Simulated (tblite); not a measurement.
# GFN1-xTB run of C3H8Zn (SMILES C[CH2][Zn][CH3])

Aim: the electronic atomisation energy of C3H8Zn at GFN1-xTB, from 4 runs. 

The results are computed with tblite 0.8.0.

16 further runs of the same task are left out: 16 set aside as unsound or not needed.

## 1. The structure to begin with

C3H8Zn: 12 atoms, total charge 0, spin state singlet. SMILES: `C[CH2][Zn][CH3]`. The shape was relaxed beforehand at GFN1-xTB.

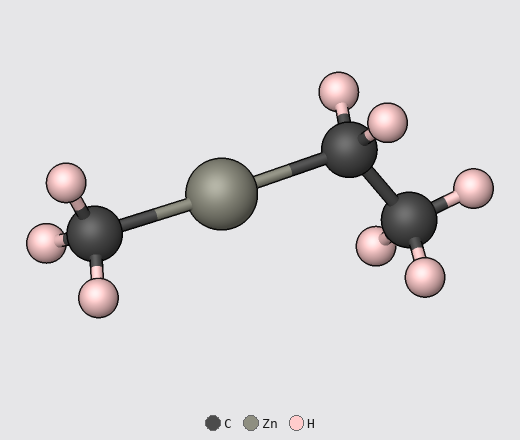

Viewed from a chosen angle; carbon dark grey, zinc grey, hydrogen pink.

## 2. The harmonic vibrations at GFN1-xTB

The input, input.xyz:

```xyz
12

C     -1.349928     1.618617     0.723732
C     -0.705408     0.300224     1.163609
Zn     0.531743    -0.668021    -0.229620
C      1.768336    -1.673030    -1.563710
H     -1.994283     1.477300    -0.146623
H     -1.966493     2.021496     1.535133
H     -0.596078     2.368168     0.473573
H     -0.121500     0.490035     2.072836
H     -1.504900    -0.392313     1.454945
H      2.489241    -0.996814    -2.025835
H      1.194716    -2.140912    -2.365329
H      2.331454    -2.459850    -1.058811
```

The input, xtb_job.py:

```python
# GFN1-xTB harmonic vibrations
import json
import numpy as np
from tblite.interface import Calculator
from tblite.interface import symbols_to_numbers
from ase.data import atomic_masses

symbols = list(map(str, np.loadtxt("input.xyz", skiprows=2, usecols=0, dtype=str, ndmin=1)))
numbers = np.array(symbols_to_numbers(symbols))
positions = np.loadtxt("input.xyz", skiprows=2, usecols=(1, 2, 3), ndmin=2) / 0.5291772

calc = Calculator("GFN1-xTB", numbers, positions, charge=0, uhf=0)
calc.set("verbosity", 0)
calc.set("accuracy", 0.01)
sp = calc.singlepoint()
h = 0.005  # bohr
n = positions.size
H, D = np.zeros((n, n)), np.zeros((n, 3))
for a in range(n):
    g, d = [], []
    for sign in (1, -1):
        x = positions.ravel().copy()
        x[a] += sign * h
        calc.update(x.reshape(-1, 3))
        y = calc.singlepoint()
        g.append(y.get('gradient').ravel())
        d.append(y.get('dipole'))
    H[a], D[a] = (g[0] - g[1]) / (2 * h), (d[0] - d[1]) / (2 * h)
mass = np.repeat(atomic_masses[numbers], 3)
H = (H + H.T) / 2 / np.sqrt(np.outer(mass, mass))
# project out translations and rotations
com = positions - atomic_masses[numbers] @ positions / atomic_masses[numbers].sum()
T = [np.tile(v, len(numbers)) for v in np.eye(3)] + [np.cross(com, v).ravel() for v in np.eye(3)]
U, sv, _ = np.linalg.svd((np.array(T) * np.sqrt(mass)).T)
Q = U[:, (sv > 1e-3 * sv.max()).sum():]
w, V = np.linalg.eigh(Q.T @ H @ Q)
freq = np.sign(w) * np.sqrt(np.abs(w)) * 5140.487
inten = (((Q @ V).T / np.sqrt(mass)) @ D) ** 2
inten = inten.sum(axis=1) * 974.88
print(f"E = {sp.get('energy'):.8f} Eh, max gradient {np.abs(sp.get('gradient')).max():.2e} Eh/bohr")
print("mode   frequency/cm^-1   IR/(km/mol)")
for i, (v, s) in enumerate(zip(freq, inten), 1):
    print(f"{i:4d} {v:14.2f} {s:14.3f}")
zpe = freq[freq > 0].sum() / 2 / 219474.63
print(f"imaginary modes: {(freq < -10).sum()}, zero-point energy {zpe:.6f} Eh = {zpe * 627.5095:.4f} kcal/mol")
out = {k: np.asarray(sp.get(k)).tolist() for k in ("energy", "gradient", "charges", "dipole", "orbital-energies", "orbital-occupations")}
out.update(symbols=symbols, positions=(positions * 0.529177210903).tolist(), frequencies=freq.tolist(), intensities=inten.tolist(), zpe=zpe)
json.dump(out, open("results.json", "w"))
```

The run is started by

```sh
python xtb_job.py
```

Output:

```text
E = -11.39673126 Eh, max gradient 2.74e-05 Eh/bohr
mode   frequency/cm^-1   IR/(km/mol)
   1          13.70          0.007
   2          26.42          0.936
   3          36.86          1.539
   4         160.31          8.952
   5         170.44          2.377
   6         316.20          2.942
   7         388.47        165.191
   8         461.73          0.220
   9         513.60        109.493
  10         549.56        182.457
  11         915.36          1.321
  12         959.76         15.831
  13        1042.50          3.410
  14        1181.32         18.953
  15        1207.05          0.604
  16        1231.17          4.851
  17        1400.45          4.776
  18        1451.90          5.823
  19        1460.42          5.072
  20        1460.93          4.913
  21        1487.76          5.344
  22        1490.12          7.849
  23        2955.82         34.959
  24        2974.85         32.444
  25        2991.40         70.144
  26        2994.86         11.410
  27        3032.09         20.648
  28        3036.63         24.615
  29        3038.55         23.942
  30        3053.07         33.080
imaginary modes: 0, zero-point energy 0.095691 Eh = 60.0467 kcal/mol
```

Run time: 1.2 s. Hardware: 1 thread of Intel Xeon at 2.50GHz (Skylake/Cascade Lake), shared host.

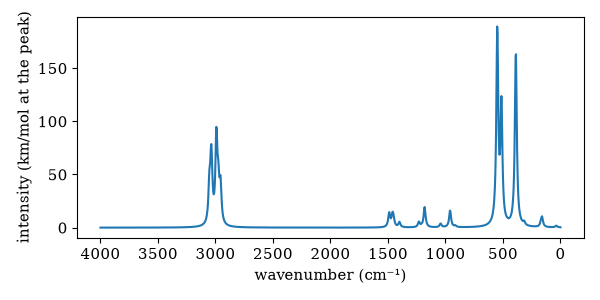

Harmonic infrared spectrum, unscaled, lines broadened by 10 cm⁻¹.

## 3. The C atom: the energy at GFN1-xTB

The input, calc.py:

```python
import json
import numpy as np
from tblite.interface import Calculator

symbols = ["C"]
numbers = np.array([6])
positions = np.array([  # bohr
    [0.000000, 0.000000, 0.000000],
])

calculator = Calculator("GFN1-xTB", numbers, positions, charge=0, uhf=2)
calculator.set("verbosity", 0)
calculator.set("accuracy", 0.1)
calculator.add("spin-polarization", 1.0)
wfn = calculator.singlepoint()

print(f"Total energy: {wfn.get('energy') * 27.211386:.8f} eV")
eps = np.atleast_2d(wfn.get("orbital-energies")) * 27.211386
occ = np.atleast_2d(wfn.get("orbital-occupations"))
filled = occ.sum(axis=0) if eps.shape[0] == 1 else occ[0]
homo = np.nonzero(filled > 0.5)[0].max()
print("  MO   occupation   energy/eV")
for i in range(max(0, homo - 4), min(eps.shape[1], homo + 5)):
    print(f"{i + 1:4d} {filled[i]:10.4f} {eps[0, i]:12.4f}")
mu = wfn.get("dipole") * 2.541746
print(f"|mu|: {np.linalg.norm(mu):.4f} D, components " + " ".join(f"{c:.4f}" for c in mu))
q = wfn.get("charges")
print("Charges:", " ".join(f"{s}{i + 1}={c:+.4f}" for i, (s, c) in enumerate(zip(symbols, q))))
out = {k: np.asarray(wfn.get(k)).tolist() for k in ("energy", "gradient", "charges", "dipole", "orbital-energies", "orbital-occupations")}
out.update(symbols=symbols, positions=(positions * 0.529177210903).tolist())
json.dump(out, open("results.json", "w"))
```

Run the same way, it converges to -1.78467 Eh (log not shown).

## 4. The H atom: a single-point energy at GFN1-xTB

The input, calc.py:

```python
import json
import numpy as np
from ase import Atoms
from ase.units import Bohr
from tblite.ase import TBLite
from ase.units import Hartree
from ase.units import Debye

atoms = Atoms(["H"], positions=Bohr * np.array([
    [0.000000, 0.000000, 0.000000],
]))
start = atoms.get_positions()

atoms.calc = TBLite(
    method="GFN1-xTB",
    charge=0,
    multiplicity=2,
    accuracy=0.1,
    spin_polarization=1.0,
)
print(f"Energy: {atoms.get_potential_energy() / Hartree:.6f} Eh")
print(f"Dipole: {np.linalg.norm(atoms.get_dipole_moment()) / Debye:.4f} D")
print("Charges:", np.round(atoms.get_charges(), 4))
json.dump(dict(energy=atoms.get_potential_energy(), forces=atoms.get_forces().tolist(), dipole=atoms.get_dipole_moment().tolist(), charges=atoms.get_charges().tolist(),
               symbols=atoms.get_chemical_symbols(), start=start.tolist(), final=atoms.positions.tolist()), open("results.json", "w"))
```

Run the same way, it converges to -0.43724 Eh (log not shown).

## 5. The Zn atom: the energy at GFN1-xTB

The input, input.xyz:

```xyz
1

Zn     0.000000     0.000000     0.000000
```

The input, script.py:

```python
"""GFN1-xTB single point"""
import json
import numpy as np
from tblite.interface import Calculator
from tblite.interface import symbols_to_numbers

symbols = list(map(str, np.loadtxt("input.xyz", skiprows=2, usecols=0, dtype=str, ndmin=1)))
numbers = np.array(symbols_to_numbers(symbols))
positions = np.loadtxt("input.xyz", skiprows=2, usecols=(1, 2, 3), ndmin=2) / 0.52917721

xtb = Calculator("GFN1-xTB", numbers, positions, charge=0, uhf=0)
xtb.set("verbosity", 0)
xtb.set("accuracy", 0.1)
res = xtb.singlepoint()

print(f"E(total): {res.get('energy') * 27.211386:.8f} eV")
eps = np.atleast_2d(res.get("orbital-energies")) * 27.211386
occ = np.atleast_2d(res.get("orbital-occupations"))
filled = occ.sum(axis=0) if eps.shape[0] == 1 else occ[0]
homo = np.nonzero(filled > 0.5)[0].max()
print("  MO   occupation   energy/eV")
for i in range(max(0, homo - 4), min(eps.shape[1], homo + 5)):
    print(f"{i + 1:4d} {filled[i]:10.4f} {eps[0, i]:12.4f}")
mu = res.get("dipole") * 2.541746
print(f"Dipole moment: {np.linalg.norm(mu):.4f} D, components " + " ".join(f"{c:.4f}" for c in mu))
q = res.get("charges")
print("Charges:", " ".join(f"{s}{i + 1}={c:+.4f}" for i, (s, c) in enumerate(zip(symbols, q))))
out = {k: np.asarray(res.get(k)).tolist() for k in ("energy", "gradient", "charges", "dipole", "orbital-energies", "orbital-occupations")}
out.update(symbols=symbols, positions=(positions * 0.529177210903).tolist())
json.dump(out, open("results.json", "w"))
```

Run the same way, it converges to -0.82785 Eh (log not shown).

## 6. Outcome

Level: GFN1-xTB.

| quantity | value |
| --- | --- |
| molecule: total energy | -11.39673 Eh |
| molecule: dipole moment | 0.11 D |
| molecule: HOMO energy | -10.09 eV |
| molecule: LUMO energy | -6.00 eV |
| molecule: HOMO–LUMO gap | 4.08 eV |
| molecule: largest force on an atom | 0.002 eV/Å |
| molecule: lowest harmonic wavenumber | 14 cm⁻¹ |
| molecule: highest harmonic wavenumber | 3053 cm⁻¹ |
| molecule: zero-point energy | 251.2 kJ/mol |
| C atom: total energy | -1.78467 Eh |
| C atom: dipole moment | 0.00 D |
| C atom: HOMO energy (as the program lists it) | -11.29 eV |
| C atom: largest force on an atom | 0.000 eV/Å |
| H atom: total energy | -0.43724 Eh |
| H atom: dipole moment | 0.00 D |
| H atom: largest force on an atom | 0.000 eV/Å |
| Zn atom: total energy | -0.82785 Eh |
| Zn atom: dipole moment | 0.00 D |
| Zn atom: HOMO energy | -11.26 eV |
| Zn atom: LUMO energy | -4.67 eV |
| Zn atom: HOMO–LUMO gap | 6.60 eV |
| Zn atom: largest force on an atom | 0.000 eV/Å |
| electronic atomisation energy | 46.720 eV |

What this shows: Taking the molecule apart into free atoms costs 46.72 eV (1077 kcal/mol), before zero-point energy and without spin-orbit coupling. Tight-binding and semi-empirical models aren't fitted to free atoms, so this value can be far from the true one. All 30 modes (molecule) are real, though the softest (14 cm⁻¹) is within numerical noise.
